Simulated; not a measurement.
# Amorphous silicon before and after relaxation

Amorphous silicon at 2.22 g/cm³. The cell comes from a melt at 2500 K, run with the modified Tersoff potential of Kumagai and co-workers (2007) and cooled to 300 K at 10 K/ps, then annealed at 800 K for 20 ps. After that the atoms were relaxed with PBE in the fixed cell. The plots compare the cell that the potential left with the relaxed one, as smoothed shares.

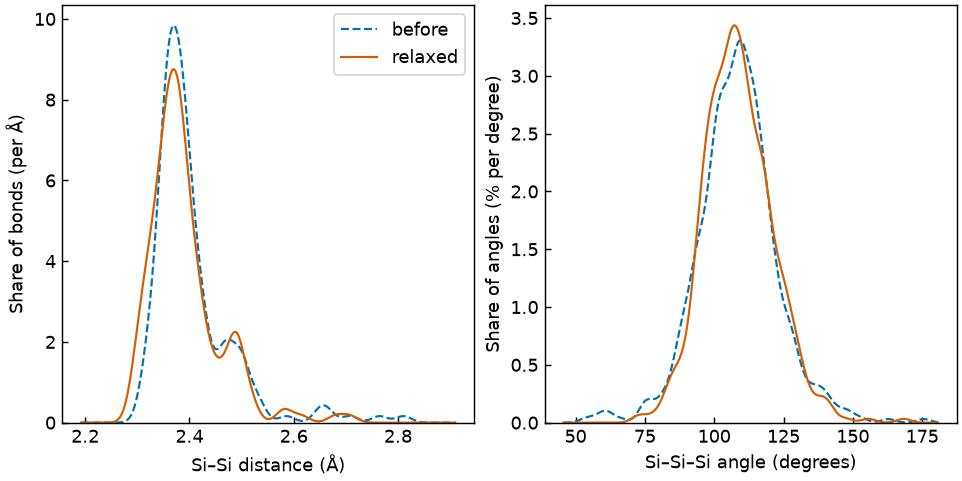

The mean Si–Si bond goes from 2.405 to 2.391 Å, and its spread from 0.079 to 0.068 Å. The Si–Si–Si angles average 108.3° before and 108.8° after, with standard deviations of 14.4° and 12.4°. The relaxation frees 18 meV per atom. Seven of the 80 Si atoms end with another number of Si neighbours.

Unless a measurement is named, the values are calculated.

Run times and hardware (PBE, Si, 80 atoms, k-mesh 1×1×1, cutoff 420 eV), all on 4 threads of Intel Xeon at 2.50GHz (Skylake/Cascade Lake), shared host:

| run | wall time |
| --- | --- |
| SCF | 37 s |
| relaxation of atoms | 6.5 min |
